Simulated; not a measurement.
# Hf on the C site in C: how the atoms around it move

Hf on the C site in C, a crystal with space group Fd3̄m: charge state −1, in a supercell of 128 atoms whose total spin moment was set to 1 μB. The atoms were relaxed with PBEsol.

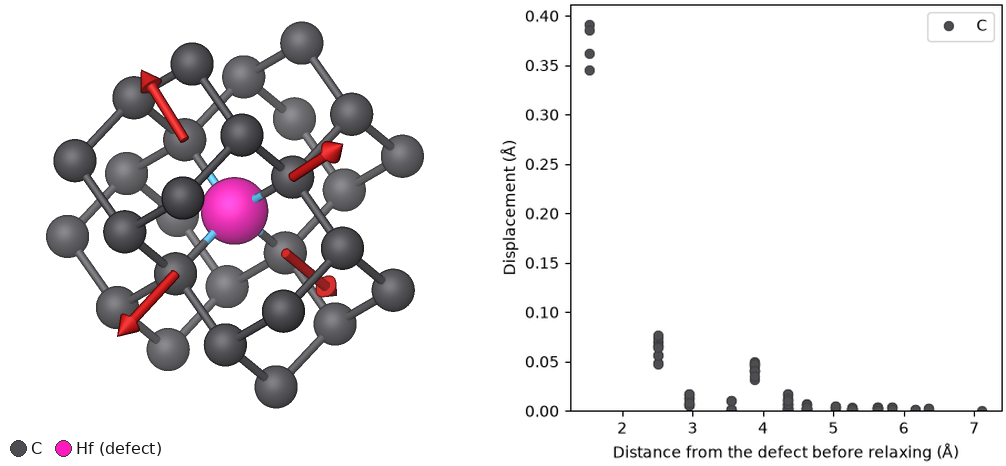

Left: the surroundings of the defect before relaxing, with arrows 4 times as long as the displacements. Right: how far each other atom moves.

The nearest neighbours of the Hf atom are four C. Their distance from it grows from 1.54 to 1.91 Å on average. The largest displacement of another atom is 0.39 Å; beyond 5.0 Å, half the shortest distance between a defect and its periodic image, no atom moves by more than 0.01 Å.

Measured cost: 5.6 min on 4 threads of Arm Neoverse V1, shared host (relaxation of atoms, PBEsol, spin-polarised, HfC127, 128 atoms, charge -1, k-mesh 1×1×1, cutoff 420 eV).
